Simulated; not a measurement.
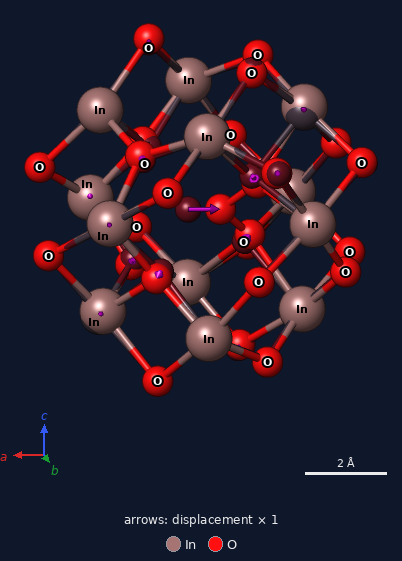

A relaxation of a defect cell of composition In₃₁O₄₉ (cell charge −1). The starting structure is drawn faded, the final one solid; purple arrows show the displacements, at their true length.

A ball-and-stick model of the atoms within 5.0 Å of the atom that moves most (axes of the cell of the calculation (origin shifted)), seen from a free direction.

Level of theory: DFT, PBEsol, PAW, plane waves. Set-up: plane-wave cutoff 420 eV; k-point mesh 1 × 1 × 1; mesh shifted by (0.25, 0.25, 0.25); no spin polarisation; atoms relaxed in a fixed cell; force threshold 0.03 eV/Å; at most 80 steps.

Which element moves most?

Answer. Oxygen: up to 0.81 Å, against 0.14 Å for indium.

Describe the change and its energy.

Answer. After 9 geometry steps the energy has fallen by 4.275 eV per cell of the calculation. The largest force component goes from 2 to 0.012 eV/Å. An O atom moves most: 0.81 Å along −a. By element the largest moves are O 0.81 Å, In 0.14 Å. The cell doesn't change. Near-neighbour distances that change, for instance: O–O 2.140 → 1.440 Å, In–O 2.182 → 2.568 Å, In–O 2.234 → 2.573 Å, In–O 2.192 → 2.041 Å. New bonds form, among them: O–O (2.13 → 1.44 Å), O–O (2.14 → 1.44 Å). Among the angles between lasting bonds that change: In–O–In 125.6° → 136.7°, In–O–In 100.9° → 91.9°, In–O–In 99.9° → 91.6°.

Limits of the set-up: the cell is charged, on a uniform background, and energies carry no finite-size correction.

The PBEsol relaxation behind this (80 atoms in its input) took 16 s on one NVIDIA GB300 GPU, with 8 threads of Arm Neoverse V2. Launch command: `dft run in.yaml --threads 8 --pin off --max-ram 118750MiB --runs-dir r --events-out ev --progress --plain --backend cuda --devices 0,`. The host was shared, so the time is rough. The program was a development build.
